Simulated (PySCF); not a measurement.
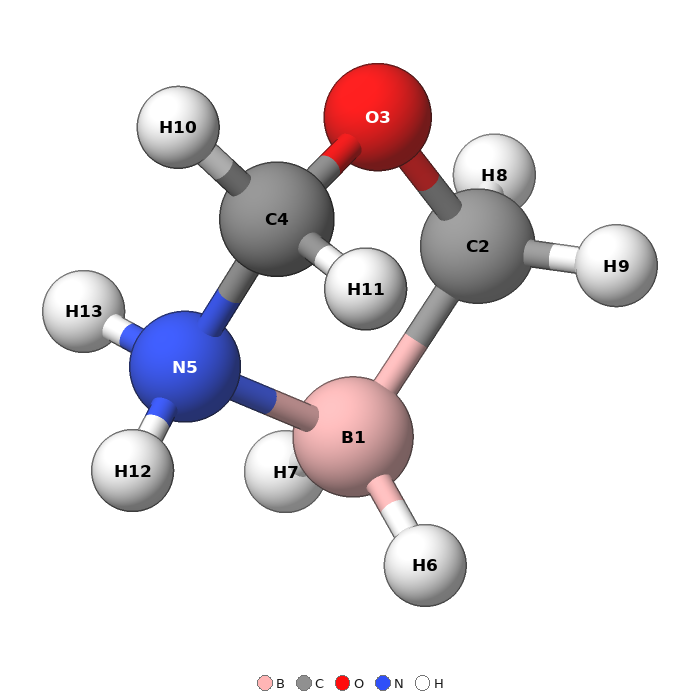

The geometry was computed by an optimisation with GFN2-xTB. No frequency run is at hand to confirm it as a minimum. Electric field gradients from the ground-state density, B3LYP/pcJ-1 (PySCF 2.14.0), non-relativistic apart from any core potentials.

Give the largest field-gradient component, the quadrupole coupling constant and the asymmetry for 11B at B1 (Q = 40.59 mb), 17O at O3 (Q = −25.6 mb), 14N at N5 (Q = 20.44 mb).

```tsv
atom	V_zz (a.u.)	e²qQ/h (MHz)	η
B1	0.276	2.63	0.18
O3	1.908	−11.48	0.99
N5	−0.553	−2.66	0.07
```

The geometry is semi-empirical. Around B such bond lengths and angles can be off by a tenth of an ångström or more and by several degrees, and values that hang on the shape move with them.

Timing: the B3LYP/pcJ-1 indirect spin-spin coupling run behind this (13 atoms in its input) needed 44 s (wall time) on one thread of Arm Neoverse N1, with a peak memory of 0.82 GiB. The host was shared with other jobs, which can slow a run.
